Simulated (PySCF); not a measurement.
System: C₄H₇F, SMILES C/C=C/CF.

Simulated rotational absorption lines between 26 and 40 GHz at 5 K: rigid rotor with the equilibrium constants and dipole of one optimised conformer (PBE0-D3(BJ)/def2-SVP, PySCF), commonest isotopes; no centrifugal distortion, hyperfine structure, internal rotation or nuclear-spin weights; lines within 1 MHz of each other are summed.

**What are the rotational constants, and what kind of rotor is it?**

Rotational constants A, B, C = 14.89, 2.525, 2.219 GHz; Ray's κ = −0.95, a near-prolate asymmetric top.

**Assign the strongest lines, as J(Ka,Kc).**

```tsv
GHz	upper	lower	type	relative intensity
37.88	6(1,6)	5(0,5)	b	1.00
33.98	5(1,5)	4(0,4)	b	0.86
29.97	4(1,4)	3(0,3)	b	0.67
39.87	5(2,4)	5(1,5)	b	0.66
```

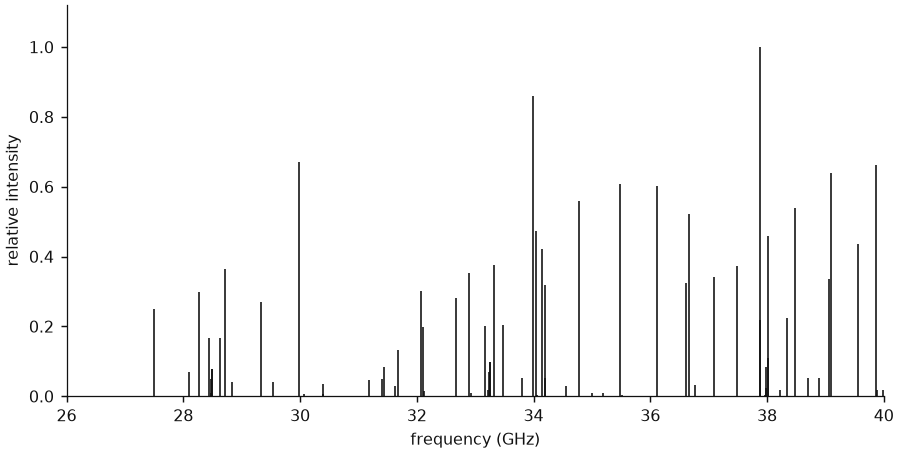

Caveats: coarse grid, loose stop and no frequency check, small forces are noise and the end may be a saddle.

Run time: the PBE0-D3(BJ)/def2-SVP geometry optimisation behind this (12 atoms in its input) took 24 s (wall time) on one thread (processor not recorded).
